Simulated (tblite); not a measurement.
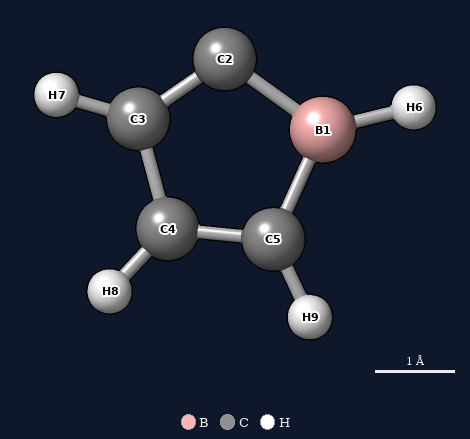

Figure 1. The input geometry (ball-and-stick view, seen on its broad side; atoms are numbered from 1 in the order of the input). Bond lengths as drawn: B–C 1.54 Å, B–H 1.20 Å, C–C 1.35 to 1.46 Å and C–H 1.09 to 1.10 Å.

**Frequency calculation, with input and output: C₄H₄B (charge −1)**

C₄H₄B, charge −1, SMILES B1[C-]=CC=C1, computed with GFN2-xTB harmonic vibrations, gas phase (tblite 0.8.0).

Input file
```
{"job": {"kind": "ir", "xc": "GFN2-xTB", "basis": "xTB"}, "charge": -1, "multiplicity": 1}
B     -0.079708     1.303734     0.114114
C     -1.200594     0.257262    -0.068027
C     -0.649984    -0.957767    -0.280470
C      0.793283    -0.871718    -0.106419
C      1.159274     0.398921     0.283650
H     -0.131586     2.498749     0.154757
H     -1.156242    -1.927059    -0.316305
H      1.420876    -1.767094     0.013784
H      2.222336     0.659143     0.377744
```

The first line tells a small driver script what to run in tblite; the rest is the geometry in Å.

Machine: 1 CPU thread, shared host.

Launch command:
```bash
OMP_NUM_THREADS=1 python <driver script> task.json out
```

The program's output
```
mode    cm-1     km/mol
  1     311.2     23.34
  2     369.8     30.60
  3     410.3    253.14
  4     612.4     52.01
  5     703.4     46.31
  6     753.0      6.83
  7     759.8      1.45
  8     817.1      8.75
  9     829.4     11.26
 10     952.8     43.70
 11    1014.2     62.01
 12    1053.5     45.83
 13    1107.7      0.61
 14    1201.8      4.34
 15    1311.4      6.99
 16    1451.2    119.86
 17    1488.2     34.94
 18    2344.8    705.14
 19    2784.0    246.97
 20    2829.5    634.03
 21    2867.0    310.10
ZPE 155.349  H(298)-E 170.017  G(298)-E 85.114 kJ/mol  S 284.77 J/(mol K)
```

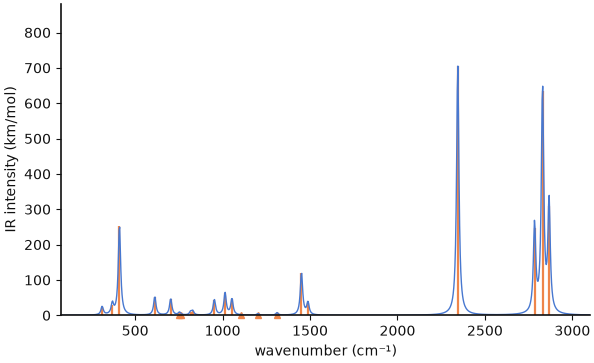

Figure 2. Harmonic infrared spectrum, unscaled: sticks (degenerate modes added up, dark ones marked on the axis) with a Lorentzian envelope of 16 cm⁻¹ full width, scaled to the tallest stick. 21 modes from 311 to 2867 cm⁻¹, none imaginary. The strongest line is at 2345 cm⁻¹ (705 km/mol).

Summary

- outcome: converged
- total energy: −322.0003 eV
- zero-point energy: 37.1290 kcal/mol
- peak memory: 0.65 GiB

Cost: the GFN2-xTB harmonic vibrations run behind this (9 atoms in its input) took 0.28 s of wall time on one thread of Arm Neoverse N1. The machine was shared, so the time is rough.
